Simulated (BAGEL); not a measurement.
**CH5OSSi (SMILES CO[SiH]S) at UHF/STO-3G (density fitting with qzvpp-jkfit)**

What is the vertical ionisation energy of CH5OSSi at UHF/STO-3G (density fitting with qzvpp-jkfit)? 

Program for the calculation: BAGEL 1.2.2.

5 further runs of the same task are left out: 3 that didn't finish, 2 set aside as unsound or not needed.

### Step 1. The molecule

The species is CH5OSSi (9 atoms), meant as a doublet with charge 0. As SMILES, `CO[SiH]S`. The shape is that of a PBE0-D4/def2-TZVP optimisation. This is one conformer, not always the lowest.

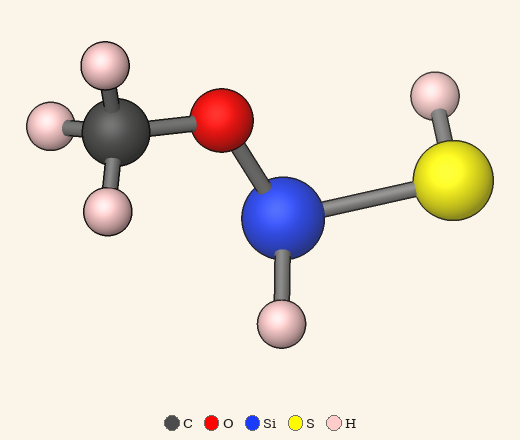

Viewed from a chosen angle; carbon dark grey, oxygen red, silicon blue, sulfur yellow, hydrogen pink.

### Step 2. A single-point energy at UHF/STO-3G (density fitting with qzvpp-jkfit)

job.json reads:

```json
{ "bagel": [

{
  "title": "molecule",
  "basis": "sto-3g",
  "df_basis": "qzvpp-jkfit",
  "angstrom": true,
  "geometry": [
    { "atom": "C", "xyz": [   -1.412700,    0.428300,    0.542300 ] },
    { "atom": "O", "xyz": [   -0.008800,    0.349600,    0.418000 ] },
    { "atom": "Si", "xyz": [    0.752200,   -0.372100,   -0.848600 ] },
    { "atom": "S", "xyz": [    2.806400,   -0.689000,   -0.397100 ] },
    { "atom": "H", "xyz": [   -1.644400,    0.697800,    1.573700 ] },
    { "atom": "H", "xyz": [   -1.825700,    1.194600,   -0.121000 ] },
    { "atom": "H", "xyz": [   -1.893200,   -0.530100,    0.315500 ] },
    { "atom": "H", "xyz": [    0.182400,   -1.739500,   -1.067800 ] },
    { "atom": "H", "xyz": [    3.132200,    0.614200,   -0.432100 ] }
  ]
},
{ "title": "uhf", "nopen": 1 },
{ "title": "print", "file": "orbitals.molden", "orbitals": true }

]}
```

Launch:

```sh
$ BAGEL_NUM_THREADS=1 BAGEL job.json > job.out
```

Output:

```text
* using 1 threads per process

  ===============================================================
  ===============================================================

  *** Geometry ***

  { "atom" : "C", "xyz" : [     -2.669616,      0.809370,      1.024798 ] },
  { "atom" : "O", "xyz" : [     -0.016630,      0.660648,      0.789906 ] },
  { "atom" : "Si", "xyz" : [      1.421452,     -0.703167,     -1.603622 ] },
  { "atom" : "S", "xyz" : [      5.303327,     -1.302021,     -0.750410 ] },
  { "atom" : "H", "xyz" : [     -3.107466,      1.318651,      2.973862 ] },
  { "atom" : "H", "xyz" : [     -3.450073,      2.257467,     -0.228657 ] },
  { "atom" : "H", "xyz" : [     -3.577630,     -1.001744,      0.596209 ] },
  { "atom" : "H", "xyz" : [      0.344686,     -3.287179,     -2.017850 ] },
  { "atom" : "H", "xyz" : [      5.919000,      1.160670,     -0.816551 ] },

  Number of auxiliary basis functions:      498

  Since a DF basis is specified, we compute 2- and 3-index integrals:
    o Being stored without compression. Storage requirement is 0.004 GB

  Number of basis functions:       33
  Number of electrons      :       49

    * METHOD: MOLECULE                             0.17

  *** Open-shell HF ***

  === Nuclear Repulsion ===
   209.8995822674

      * DIIS with orbital gradients will be used.

  === UHF iteration (sto-3g) ===
      0       -792.83996675          0.02680104           0.04
      1       -792.91249261          0.00772025           0.04
      2       -792.91939265          0.00274939           0.04
      3       -792.92034119          0.00078918           0.04
      4       -792.92066208          0.00020584           0.04
      5       -792.92070649          0.00007599           0.04
      6       -792.92072012          0.00002158           0.04
      7       -792.92072238          0.00001029           0.05
      8       -792.92072311          0.00000343           0.05
      9       -792.92072318          0.00000082           0.04
     10       -792.92072318          0.00000033           0.04
     11       -792.92072318          0.00000013           0.04
     12       -792.92072318          0.00000005           0.04
     13       -792.92072318          0.00000002           0.04
     14       -792.92072318          0.00000001           0.04
     15       -792.92072318          0.00000000           0.05
    * SCF iteration converged.

    * S^2 (UHF) is 0.7542

    * Permanent dipole moment:
           (    0.564006,    -0.340763,     0.493813) a.u.

    * METHOD: UHF                                  0.80

    * METHOD: PRINT                                0.00

  ===============================================================
```

Run time: 1.2 s. Hardware: 1 thread of AMD EPYC 7B13 (Zen 3), shared host; peak memory 0.08 GiB.

### Step 3. The singlet cation

job.json reads:

```json
{ "bagel": [

{
  "title": "molecule",
  "basis": "sto-3g",
  "df_basis": "qzvpp-jkfit",
  "angstrom": true,
  "geometry": [
    { "atom": "C", "xyz": [      -1.412700,       0.428300,       0.542300 ] },
    { "atom": "O", "xyz": [      -0.008800,       0.349600,       0.418000 ] },
    { "atom": "Si", "xyz": [       0.752200,      -0.372100,      -0.848600 ] },
    { "atom": "S", "xyz": [       2.806400,      -0.689000,      -0.397100 ] },
    { "atom": "H", "xyz": [      -1.644400,       0.697800,       1.573700 ] },
    { "atom": "H", "xyz": [      -1.825700,       1.194600,      -0.121000 ] },
    { "atom": "H", "xyz": [      -1.893200,      -0.530100,       0.315500 ] },
    { "atom": "H", "xyz": [       0.182400,      -1.739500,      -1.067800 ] },
    { "atom": "H", "xyz": [       3.132200,       0.614200,      -0.432100 ] }
  ]
},

{ "title": "hf", "charge": 1 },

{ "title": "print", "file": "orbitals.molden", "orbitals": true }

]}
```

Launch:

```sh
$ BAGEL_NUM_THREADS=1 BAGEL job.json > job.out
```

Output:

```text
* using 1 threads per process

  ===============================================================
  ===============================================================

  *** Geometry ***

  { "atom" : "C", "xyz" : [     -2.669616,      0.809370,      1.024798 ] },
  { "atom" : "O", "xyz" : [     -0.016630,      0.660648,      0.789906 ] },
  { "atom" : "Si", "xyz" : [      1.421452,     -0.703167,     -1.603622 ] },
  { "atom" : "S", "xyz" : [      5.303327,     -1.302021,     -0.750410 ] },
  { "atom" : "H", "xyz" : [     -3.107466,      1.318651,      2.973862 ] },
  { "atom" : "H", "xyz" : [     -3.450073,      2.257467,     -0.228657 ] },
  { "atom" : "H", "xyz" : [     -3.577630,     -1.001744,      0.596209 ] },
  { "atom" : "H", "xyz" : [      0.344686,     -3.287179,     -2.017850 ] },
  { "atom" : "H", "xyz" : [      5.919000,      1.160670,     -0.816551 ] },

  Number of auxiliary basis functions:      498

  Since a DF basis is specified, we compute 2- and 3-index integrals:
    o Being stored without compression. Storage requirement is 0.004 GB

  Number of basis functions:       33
  Number of electrons      :       49

    * METHOD: MOLECULE                             0.17

  *** RHF ***

  === Nuclear Repulsion ===
   209.8995822674

      * DIIS with orbital gradients will be used.

  === RHF iteration (sto-3g) ===
      0       -792.62318352          0.01634317           0.02
      1       -792.72006289          0.00799726           0.02
      2       -792.74085365          0.00121637           0.02
      3       -792.74178539          0.00050280           0.02
      4       -792.74196648          0.00016997           0.02
      5       -792.74200009          0.00005962           0.02
      6       -792.74200472          0.00001905           0.02
      7       -792.74200524          0.00000840           0.02
      8       -792.74200536          0.00000287           0.02
      9       -792.74200538          0.00000097           0.02
     10       -792.74200538          0.00000050           0.02
     11       -792.74200538          0.00000020           0.02
     12       -792.74200538          0.00000009           0.02
     13       -792.74200538          0.00000004           0.02
     14       -792.74200538          0.00000002           0.02
     15       -792.74200538          0.00000001           0.02
    * SCF iteration converged.

    * Permanent dipole moment:
           (    0.541672,    -0.327209,     1.101945) a.u.

    * METHOD: HF                                   0.43

    * METHOD: PRINT                                0.00

  ===============================================================
```

It took 0.85 s on 1 thread of AMD EPYC 7B13 (Zen 3), shared host; peak memory 0.08 GiB.

### Step 4. Outcome

Level: UHF/STO-3G (density fitting with qzvpp-jkfit).

| quantity | value |
| --- | --- |
| doublet CH5OSSi: total energy | -792.92072 Eh |
| doublet CH5OSSi: dipole moment | 2.09 D |
| doublet CH5OSSi: ⟨S²⟩ | 0.754 |
| singlet cation: total energy | -792.74201 Eh |
| singlet cation: HOMO energy | -14.06 eV |
| singlet cation: LUMO energy | -3.94 eV |
| singlet cation: HOMO–LUMO gap | 10.12 eV |
| vertical ionisation energy (to the singlet cation) | 4.863 eV |

What this shows: Removing an electron at fixed nuclei costs 4.86 eV (112 kcal/mol). Only the singlet of the ionised species was computed; a triplet could lie lower. In a minimal basis such a difference can be off by several eV, whatever the method.
